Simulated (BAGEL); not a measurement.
# UHF/STO-3G (density fitting with qzvpp-jkfit) run of CH3AlClO (SMILES C[O][Al][Cl])

Aim: the vertical ionisation energy of CH3AlClO at UHF/STO-3G (density fitting with qzvpp-jkfit), from 2 runs. 

The calculation is run with BAGEL 1.2.2.

## (1) The molecule

CH3AlClO: 7 atoms, total charge 0, spin state doublet. As SMILES, `C[O][Al][Cl]`. Geometry: relaxed at PBE0-D4/def2-TZVP. This is one conformer, not always the lowest.

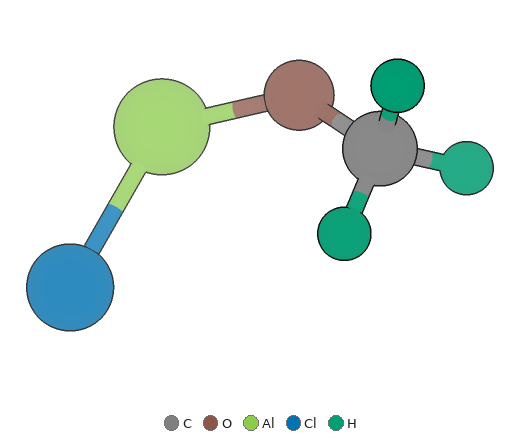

The structure, seen from a chosen angle (carbon grey, oxygen brown, aluminium green, chlorine blue, hydrogen teal).

## (2) A single-point energy at UHF/STO-3G (density fitting with qzvpp-jkfit)

Input file hf.json:

```json
{ "bagel" : [

{
  "title" : "molecule",
  "basis" : "sto-3g",
  "df_basis" : "qzvpp-jkfit",
  "angstrom" : true,
  "geometry" : [
    { "atom" : "C", "xyz" : [    0.040800,    0.884800,    0.297300 ] },
    { "atom" : "O", "xyz" : [    0.872500,   -0.061600,   -0.318100 ] },
    { "atom" : "Al", "xyz" : [    0.754800,   -1.652600,   -0.837000 ] },
    { "atom" : "Cl", "xyz" : [   -1.070300,   -2.695900,   -0.586200 ] },
    { "atom" : "H", "xyz" : [   -0.047400,    1.769900,   -0.339800 ] },
    { "atom" : "H", "xyz" : [   -0.964500,    0.492600,    0.485800 ] },
    { "atom" : "H", "xyz" : [    0.475300,    1.194800,    1.252400 ] }
  ]
},
{ "title" : "uhf", "nopen" : 1 },
{ "title" : "print", "file" : "orbitals.molden", "orbitals" : true }

]}
```

The run is started by

```console
$ BAGEL_NUM_THREADS=1 BAGEL hf.json > hf.out
```

Standard output:

```text
* using 1 threads per process

  ===============================================================
  ===============================================================

  *** Geometry ***

  { "atom" : "C", "xyz" : [      0.077101,      1.672030,      0.561816 ] },
  { "atom" : "O", "xyz" : [      1.648786,     -0.116407,     -0.601122 ] },
  { "atom" : "Al", "xyz" : [      1.426365,     -3.122961,     -1.581701 ] },
  { "atom" : "Cl", "xyz" : [     -2.022574,     -5.094513,     -1.107757 ] },
  { "atom" : "H", "xyz" : [     -0.089573,      3.344626,     -0.642129 ] },
  { "atom" : "H", "xyz" : [     -1.822641,      0.930879,      0.918029 ] },
  { "atom" : "H", "xyz" : [      0.898187,      2.257845,      2.366693 ] },

  Number of auxiliary basis functions:      462

  Since a DF basis is specified, we compute 2- and 3-index integrals:
    o Being stored without compression. Storage requirement is 0.004 GB

  Number of basis functions:       31
  Number of electrons      :       47

    * METHOD: MOLECULE                             0.15

  *** Open-shell HF ***

  === Nuclear Repulsion ===
   184.9664939786

      * DIIS with orbital gradients will be used.

  === UHF iteration (sto-3g) ===
      0       -806.56672774          0.03097916           0.04
      1       -806.65701734          0.01017282           0.04
      2       -806.66738538          0.00376083           0.04
      3       -806.66894103          0.00091159           0.04
      4       -806.66940261          0.00017410           0.04
      5       -806.66944123          0.00004964           0.04
      6       -806.66944763          0.00002101           0.04
      7       -806.66944921          0.00000724           0.04
      8       -806.66944940          0.00000258           0.04
      9       -806.66944942          0.00000091           0.04
     10       -806.66944942          0.00000035           0.04
     11       -806.66944942          0.00000014           0.04
     12       -806.66944942          0.00000005           0.04
     13       -806.66944942          0.00000002           0.04
     14       -806.66944942          0.00000001           0.04
     15       -806.66944942          0.00000001           0.04
    * SCF iteration converged.

    * S^2 (UHF) is 0.7534

    * Permanent dipole moment:
           (   -1.273881,    -0.289521,     0.328803) a.u.

    * METHOD: UHF                                  0.69

    * METHOD: PRINT                                0.00

  ===============================================================
```

Run time: 0.97 s. Hardware: 1 thread of Arm Neoverse V1, shared host; peak memory 0.081 GiB.

## (3) The singlet cation at the same level

Input file input.json:

```json
{ "bagel": [

{
  "title": "molecule",
  "basis": "sto-3g",
  "df_basis": "qzvpp-jkfit",
  "angstrom": true,
  "geometry": [
    { "atom": "C", "xyz": [    0.040800,    0.884800,    0.297300 ] },
    { "atom": "O", "xyz": [    0.872500,   -0.061600,   -0.318100 ] },
    { "atom": "Al", "xyz": [    0.754800,   -1.652600,   -0.837000 ] },
    { "atom": "Cl", "xyz": [   -1.070300,   -2.695900,   -0.586200 ] },
    { "atom": "H", "xyz": [   -0.047400,    1.769900,   -0.339800 ] },
    { "atom": "H", "xyz": [   -0.964500,    0.492600,    0.485800 ] },
    { "atom": "H", "xyz": [    0.475300,    1.194800,    1.252400 ] }
  ]
},
{
  "title": "hf",
  "charge": 1
},
{
  "title": "print",
  "file": "orbitals.molden",
  "orbitals": true
}

]}
```

The run is started by

```console
$ BAGEL_NUM_THREADS=1 BAGEL input.json > input.out
```

Standard output:

```text
* using 1 threads per process

  ===============================================================
  ===============================================================

  *** Geometry ***

  { "atom" : "C", "xyz" : [      0.077101,      1.672030,      0.561816 ] },
  { "atom" : "O", "xyz" : [      1.648786,     -0.116407,     -0.601122 ] },
  { "atom" : "Al", "xyz" : [      1.426365,     -3.122961,     -1.581701 ] },
  { "atom" : "Cl", "xyz" : [     -2.022574,     -5.094513,     -1.107757 ] },
  { "atom" : "H", "xyz" : [     -0.089573,      3.344626,     -0.642129 ] },
  { "atom" : "H", "xyz" : [     -1.822641,      0.930879,      0.918029 ] },
  { "atom" : "H", "xyz" : [      0.898187,      2.257845,      2.366693 ] },

  Number of auxiliary basis functions:      462

  Since a DF basis is specified, we compute 2- and 3-index integrals:
    o Being stored without compression. Storage requirement is 0.004 GB

  Number of basis functions:       31
  Number of electrons      :       47

    * METHOD: MOLECULE                             0.15

  *** RHF ***

  === Nuclear Repulsion ===
   184.9664939786

      * DIIS with orbital gradients will be used.

  === RHF iteration (sto-3g) ===
      0       -806.33348960          0.01755289           0.02
      1       -806.44538415          0.00576827           0.02
      2       -806.45434551          0.00117417           0.02
      3       -806.45500845          0.00036697           0.02
      4       -806.45517077          0.00017077           0.02
      5       -806.45522860          0.00005367           0.02
      6       -806.45523386          0.00001503           0.02
      7       -806.45523417          0.00000546           0.02
      8       -806.45523422          0.00000180           0.02
      9       -806.45523422          0.00000061           0.02
     10       -806.45523422          0.00000018           0.02
     11       -806.45523422          0.00000006           0.02
     12       -806.45523422          0.00000002           0.02
     13       -806.45523422          0.00000001           0.02
    * SCF iteration converged.

    * Permanent dipole moment:
           (   -2.312630,     0.502934,     0.958939) a.u.

    * METHOD: HF                                   0.35

    * METHOD: PRINT                                0.00

  ===============================================================
```

Wall time 0.64 s (1 thread of Arm Neoverse V1, shared host); peak memory 0.081 GiB.

## (4) What came out

At UHF/STO-3G (density fitting with qzvpp-jkfit):

```
                                          quantity          value
                    doublet CH3AlClO: total energy  -806.66945 Eh
                   doublet CH3AlClO: dipole moment         3.42 D
                            doublet CH3AlClO: ⟨S²⟩          0.753
                      singlet cation: total energy  -806.45523 Eh
                       singlet cation: HOMO energy      -14.92 eV
                       singlet cation: LUMO energy       -5.09 eV
                     singlet cation: HOMO–LUMO gap        9.83 eV
vertical ionisation energy (to the singlet cation)       5.829 eV
```

**Reading.** Removing an electron at fixed nuclei costs 5.83 eV (134 kcal/mol). Only the singlet of the ionised species was computed; a triplet could lie lower. In a minimal basis such a difference can be off by several eV, whatever the method.
